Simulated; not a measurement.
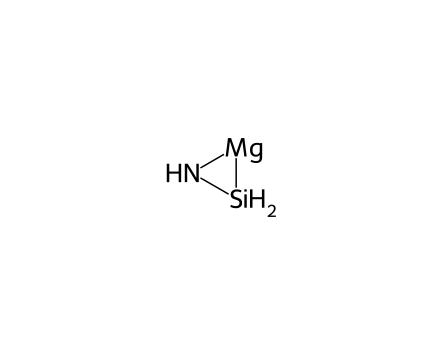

Source: calculation with the program.

A structural formula.

Q: Write the SMILES.

A: [NH]1[Mg][SiH2]1

Q: Give the formula, hydrogens included.

A: H3MgNSi.

Q: An optimisation with PBE0-D4/def2-TZVP gave a structure of which point group?

A: Cs.

Cost: the PBE0-D4/def2-TZVP relaxation behind this (6 atoms in its input) took 30 s of wall time on 2 threads of Intel Xeon Platinum 8259CL. The host was shared, and the program was a development build.
